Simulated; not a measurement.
# Simulated STM of Cu(210), part 2 of 3

Wanted: filled- and empty-state images of Cu(210).

Plane-wave DFT, LDA, built-in PAW (the session's first sound run).

So far. Step 2 (Relaxation): The work function of the upper face is 4.66 eV.

### Step 3. Images and spectra

This step: plane-wave DFT, LDA, built-in PAW; Tersoff-Hamann images.

In the Tersoff-Hamann model the current follows the density of the states between the Fermi level and the bias, at the tip's place. That density is a faint tail, so the mesh is dense, empty bands are added and converged tightly, and narrow windows give the spectrum.

input.yaml reads:

```yaml
crystal:
  lattice:
    - [3.61, 0.0, 0.0]
    - [-1.805, 4.0361027, 0.0]
    - [0.0, 0.0, 25.8794259387]
  atoms:
    - { symbol: Cu, position: [0.1, 0.2, 0.3284462345] }
    - { symbol: Cu, position: [0.8, 0.6, 0.3596378282] }
    - { symbol: Cu, position: [0.5, 0.0, 0.3908294219] }
    - { symbol: Cu, position: [0.2, 0.4, 0.4220210157] }
    - { symbol: Cu, position: [0.9024682546, 0.805318023, 0.4495515964] }
    - { symbol: Cu, position: [0.6062337512, 0.2126097043, 0.4797766157] }
    - { symbol: Cu, position: [0.3118492347, 0.6239169409, 0.5090724842] }
    - { symbol: Cu, position: [0.0139957398, 0.0279787447, 0.5382973007] }
    - { symbol: Cu, position: [0.7168156853, 0.4343161151, 0.5667646589] }
    - { symbol: Cu, position: [0.4284333493, 0.8570001149, 0.5987724554] }
    - { symbol: Cu, position: [0.1292609118, 0.25873489, 0.626101422] }
    - { symbol: Cu, position: [0.8282844933, 0.6570332194, 0.6498638348] }
kpoints:
  mp_grid: { grid: [18, 16, 1] }
hamiltonian:
  xc: lda
scf:
  occupations: { method: fermi_dirac, width: 0.05 }
  convergence: { dr2_threshold: 1.0e-09 }
  n_extra_bands: 25
efield:
  axis: 3
  dipole_correction: true
  ramp_position: 0.97
  ramp_width: 0.06
output:
  band_densities:
    - { e_range: [-0.05, 0] }
    - { e_range: [-0.4, 0] }
    - { e_range: [-1.2, 0] }
    - { e_range: [0, 0.05] }
    - { e_range: [0, 0.4] }
    - { e_range: [0, 1.2] }
    - { e_range: [-2.0, -1.8] }
    - { e_range: [-1.8, -1.6] }
    - { e_range: [-1.6, -1.4] }
    - { e_range: [-1.4, -1.2] }
    - { e_range: [-1.2, -1.0] }
    - { e_range: [-1.0, -0.8] }
    - { e_range: [-0.8, -0.6] }
    - { e_range: [-0.6, -0.4] }
    - { e_range: [-0.4, -0.2] }
    - { e_range: [-0.2, 0.0] }
    - { e_range: [0.0, 0.2] }
    - { e_range: [0.2, 0.4] }
    - { e_range: [0.4, 0.6] }
    - { e_range: [0.6, 0.8] }
    - { e_range: [0.8, 1.0] }
    - { e_range: [1.0, 1.2] }
    - { e_range: [1.2, 1.4] }
    - { e_range: [1.4, 1.6] }
    - { e_range: [1.6, 1.8] }
    - { e_range: [1.8, 2.0] }
  band_residual_tolerance: 0.0001
  dos: { projected: true, e_range: [-5, 4] }
  write_potential: true
  write_density: true
  volumetric_format: npy
```

Launch:

```
$ dft run input.yaml --threads 4 --pin off --max-ram 6144MiB --backend cpu --events-out ev --progress --plain --runs-dir out
```

Numbers of over 12 decimals in the logs are rounded to 6 here.

The log of the run:

```text
[...]
Crystal: 12 atoms, lattice volume = 377.072 Å³
Basis set: ecut = 420 eV, 7373 PW (Γ)
Bands: 139, of which v1, the nominal top of the filled ones, is band 114 counted from 1 (113 counted from 0)
Symmetry: 1 space group operations
[...]
k-points: 146 of 288 (time reversal used)
[...]
SCF iter   1: F=—  HF=-78664.454430 eV  |F-HF|=—  |Δ(HF+E_count)|=         —  Δρ=1.37e-2  dr2=5.15e-1  ethr=1.77e-3  p=-0.009 e·Å  D=-4.44e-3 V/Å  ΔV_dip=0.11 eV  dr2_dipole=4.22e-2  V_vac-E_F(+/−)=4.54/4.43 eV  ⟨swp⟩=6.9  Hψ=83682  notcnv=0  defer=1593
[...]
SCF iter  14: F=-78664.377381 eV  HF=-78664.377381 eV  |F-HF|=1.50e-9  |Δ(HF+E_count)|=   1.34e-9  Δρ=2.57e-7  dr2=2.19e-10  ethr=1.00e-12  p=-0.007 e·Å  D=-3.36e-3 V/Å  ΔV_dip=0.09 eV  dr2_dipole=2.97e-11  V_vac-E_F(+/−)=4.66/4.57 eV  ⟨swp⟩=19.3  Hψ=97579  notcnv=0
SCF 1 converged in 14 iterations: F = -78664.377381 eV  dr2 = 2.19e-10
[...]
WARN: The input density's exchange-correlation potential varies sharply where the density is thin. Do not read a vacuum level from v_tot or v_xc, or from such a field of the output density. On a cell that repeats whose density bears no net charge and no dipole along the vacuum's axis use v_es (v_loc + v_h of the components); under efield.dipole_correction with no amplitude use v_es + v_field, which holds any external [...]
SCF converged after 14 iterations
Free energy (F): -78664.377381 eV
[...]
Internal energy: -78664.348000 eV  (E = F + TS)
E sigma→0 (E₀):  -78664.362690 eV
Entropy (-TS):   -0.029381 eV (-2.448 meV/atom)
Fermi energy:    3.287380 eV
Dipole field:    D = -0.003354 V/Å  (p = -0.006989 e·Å, saw-weighted, corrected)
Work function:   Φ+ = 4.6607 eV   Φ− = 4.5739 eV
[...]
--- Band table (eV; the first three rows and the last of 146) ---
  k-point 0: bands = [... 110 lower, 1.9084, 1.9836, 3.1360, 4.6609, 5.1061, 5.3209, 5.8452, 6.5476, ... 21 higher]
  k-point 1: bands = [... 110 lower, 1.9087, 1.9896, 3.1602, 4.1973, 4.9382, 5.1441, 5.9144, 6.7610, ... 21 higher]
  k-point 2: bands = [... 110 lower, 1.9107, 2.0118, 3.2300, 3.4637, 4.2407, 5.1968, 5.4705, 6.9987, ... 21 higher]
  k-point 145: bands = [... 110 lower, 2.0196, 2.0820, 2.3703, 2.7826, 2.9843, 3.7656, 4.1951, 4.6262, ... 21 higher]
--- Band densities, each state counted as filled ---
  window                                       electrons  max residual (eV)  cut levels
  e_range: [-0.05, 0]                           0.152778             3.8e-6           0
  e_range: [-0.4, 0]                            1.597222             3.8e-6           0
  e_range: [-1.2, 0]                            5.020833             3.8e-6           0
  e_range: [0, 0.05]                            0.159722             6.6e-6           0
  e_range: [0, 0.4]                             1.368056             2.1e-5           0
  e_range: [0, 1.2]                             4.409722             4.9e-5           0
  e_range: [-2, -1.8]                           9.506944             1.2e-6           0
  e_range: [-1.8, -1.6]                        11.597222             2.3e-6           0
  e_range: [-1.6, -1.4]                         7.770833             2.1e-6           0
  e_range: [-1.4, -1.2]                         1.743056             2.2e-6           0
  e_range: [-1.2, -1]                           1.006944             2.0e-6           0
  e_range: [-1, -0.8]                           1.027778             2.0e-6           0
  e_range: [-0.8, -0.6]                         0.569444             2.3e-6           0
  e_range: [-0.6, -0.4]                         0.819444             2.2e-6           0
  e_range: [-0.4, -0.2]                         0.833333             2.3e-6           0
  e_range: [-0.2, 0]                            0.763889             3.8e-6           0
  e_range: [0, 0.2]                             0.715278             1.9e-5           0
  e_range: [0.2, 0.4]                           0.652778             2.1e-5           0
  e_range: [0.4, 0.6]                           0.861111             4.9e-5           0
  e_range: [0.6, 0.8]                           0.777778             4.9e-5           0
  e_range: [0.8, 1]                             0.722222             4.1e-5           0
  e_range: [1, 1.2]                             0.680556             3.8e-5           0
  e_range: [1.2, 1.4]                           0.590278             2.9e-5           0
  e_range: [1.4, 1.6]                           0.666667             2.4e-5           0
  e_range: [1.6, 1.8]                           0.687500             4.1e-5           0
  e_range: [1.8, 2]                             0.840278             4.7e-5           0
```

Run time: 7.5 min. Hardware: 4 threads of Arm Neoverse V2, shared host; peak memory 4.6 GiB.

Numbers from this step:

| Item | Value |
| --- | --- |
| energy at zero smearing | -78664.3627 eV |
| work function, upper face | 4.661 eV |
| work function, lower face | 4.574 eV |
| dipole along the normal | -0.006989 e·Å |
| decay constant at -0.05 V | 1.092 Å⁻¹ |
| decay constant at -0.4 V | 1.129 Å⁻¹ |
| decay constant at -1.2 V | 1.200 Å⁻¹ |
| decay constant at +0.05 V | 1.105 Å⁻¹ |
| decay constant at +0.4 V | 1.103 Å⁻¹ |
| decay constant at +1.2 V | 1.119 Å⁻¹ |
| step between the vacuum levels | 0.08679 eV |

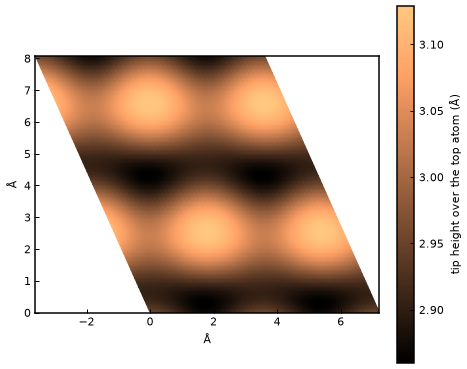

Tip height over the top atom over a1 and a2. Constant current at the density 2.106e-05 e/Å^3, sample bias +0.05 V. The cell is repeated, with its origin at the lower left corner.

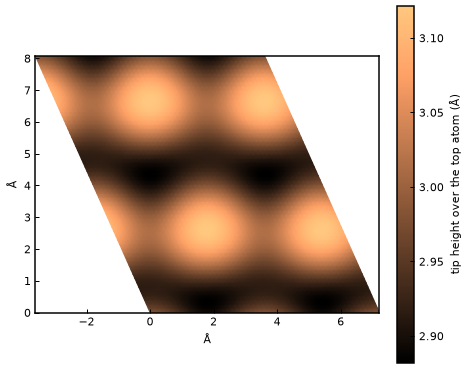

Tip height over the top atom over a1 and a2. Constant current at the density 1.143e-04 e/Å^3, sample bias +0.4 V. The cell is repeated, with its origin at the lower left corner.

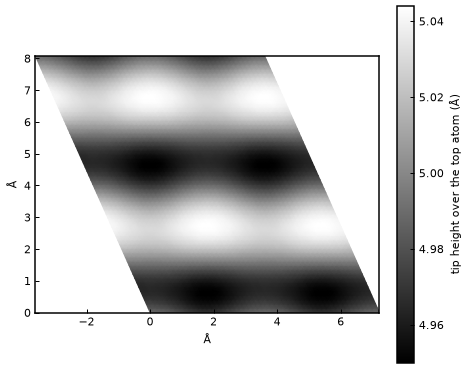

Tip height over the top atom over a1 and a2. Constant current at the density 4.028e-06 e/Å^3, sample bias +1.2 V. The cell is repeated, with its origin at the lower left corner.

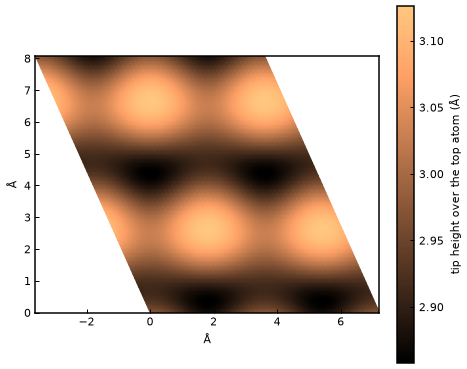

Tip height over the top atom over a1 and a2. Constant current at the density 1.417e-04 e/Å^3, sample bias -1.2 V. The cell is repeated, with its origin at the lower left corner.

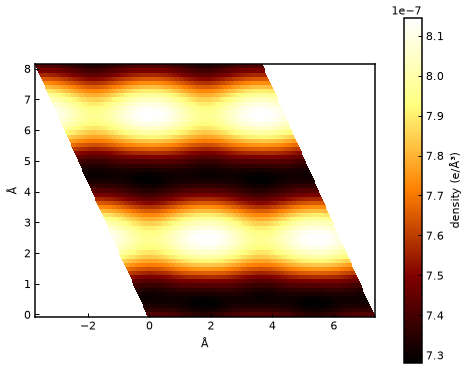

Density over a1 and a2. Constant height 5 Å over the top atom, sample bias -0.4 V. The cell is repeated, with its origin at the lower left corner.

The local density of states 4 A over the top atom by energy, zero at the Fermi level; values in e/(Å³ eV):

```tsv
energy (eV)	mean over the cell	over Cu (atom 12)
-1.90	7.0e-6	9.2e-6
-1.70	6.3e-6	8.7e-6
-1.50	4.9e-6	7.7e-6
-1.30	1.3e-5	1.5e-5
-1.10	1.1e-5	1.3e-5
-0.90	7.5e-6	9.5e-6
-0.70	3.8e-6	5.3e-6
-0.50	5.4e-6	6.8e-6
-0.30	4.6e-6	5.1e-6
-0.10	3.3e-5	3.7e-5
-0.03	2.6e-5	2.9e-5
0.03	4.8e-5	5.6e-5
0.10	3.3e-5	3.8e-5
0.30	3.2e-5	3.7e-5
0.50	4.1e-5	4.7e-5
0.70	3.5e-5	4.1e-5
0.90	2.9e-5	3.6e-5
1.10	2.5e-5	2.8e-5
1.30	2.0e-5	2.4e-5
1.50	3.5e-5	4.4e-5
1.70	2.8e-5	3.5e-5
1.90	2.1e-4	2.4e-4
```

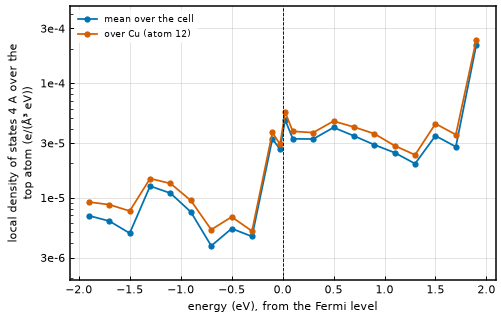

Local density of states 4 A over the top atom, plotted against energy.

States from 0 to 0.4 eV. Table of planar mean of the window's density by height over the top atom:

```tsv
height over the top atom (Å)	planar mean of the window's density (e/Å³)
1.50	0.00212
1.75	0.00137
2.00	8.6e-4
2.25	5.3e-4
2.50	3.2e-4
2.75	1.9e-4
3.00	1.1e-4
3.25	6.7e-5
3.50	3.9e-5
3.75	2.3e-5
4.00	1.3e-5
4.25	7.5e-6
4.50	4.3e-6
4.75	2.4e-6
5.00	1.4e-6
5.25	7.9e-7
5.50	4.5e-7
5.75	2.6e-7
6.00	1.5e-7
6.25	8.3e-8
6.50	4.7e-8
6.75	2.7e-8
7.00	1.6e-8
7.25	9.1e-9
```

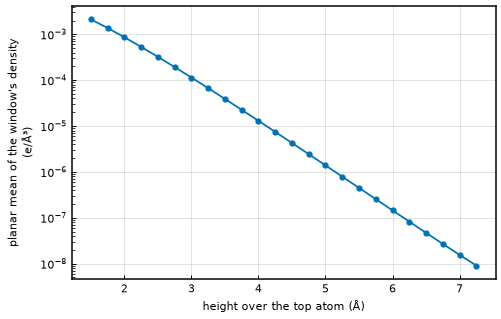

Planar mean of the window's density against height over the top atom.

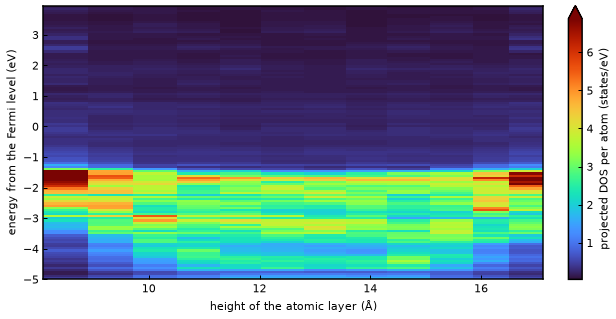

Projected DOS per atom over height of the atomic layer and energy from the Fermi level. Layers: Cu Cu Cu Cu Cu Cu Cu Cu Cu Cu Cu Cu from below.

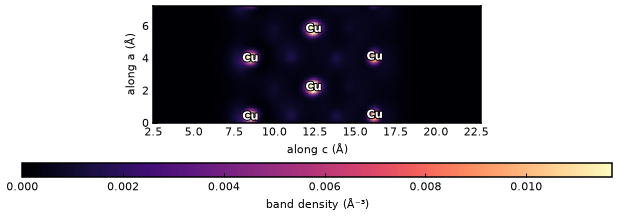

Band density in the ca plane at fractional y = 0.213, with atoms of Cu within 0.2 Å of it. The far vacuum is left out of the map.

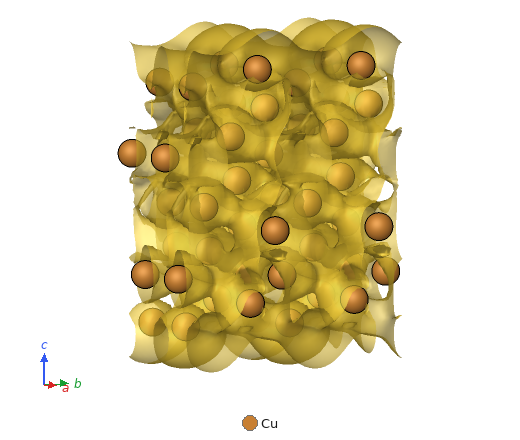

Surface of band density = 6.2e-4 Å⁻³, which holds about 70 % of the integral of its size. 2×2×1 cells are drawn.

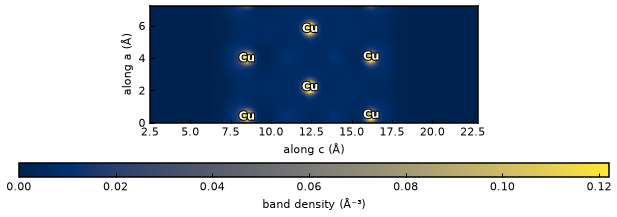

Band density in the ca plane at fractional y = 0.213, with atoms of Cu within 0.2 Å of it. The far vacuum is left out of the map.

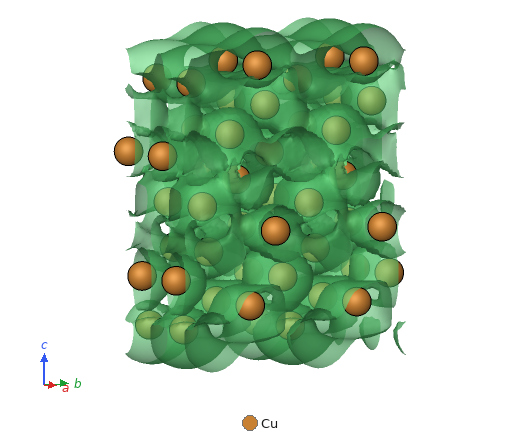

Surface of band density = 0.0063 Å⁻³, which holds about 70 % of the integral of its size. 2×2×1 cells are drawn.

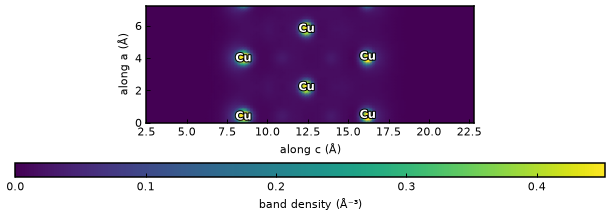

Band density in the ca plane at fractional y = 0.213, with atoms of Cu within 0.2 Å of it. The far vacuum is left out of the map.

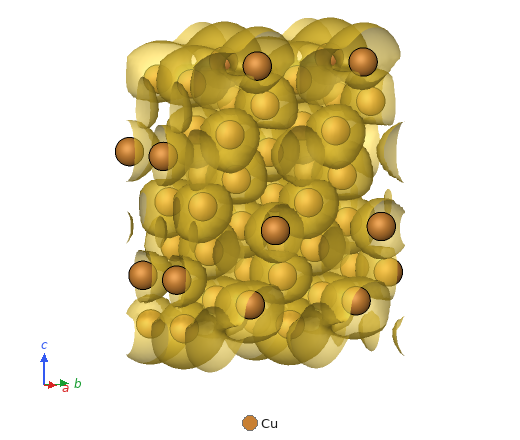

Surface of band density = 0.018 Å⁻³, which holds about 70 % of the integral of its size. 2×2×1 cells are drawn.

By hand: a state at energy E under a flat barrier decays with κ = 0.512 √(barrier in eV) Å⁻¹. For the window at +0.05 V the mean barrier is 4.66 − (+0.03) = 4.64 eV, so κ = 1.10 Å⁻¹ for states at the zone centre; the fit gives 1.11 Å⁻¹. The two agree.

Over the biases and setpoints the corrugation runs from 0.036 to 0.28 Å.

(Part 2 of 3 ends here.)

[Logs are printed without paths, hosts, clocks, repeated set-up lines and the standing remarks that a program may print on its own settings, such as how far it seeks lower states.]

[Hosts, paths, dates, database ids (printed as entryN), source tags and the programs' standing remarks are cut or masked in the printed files.]
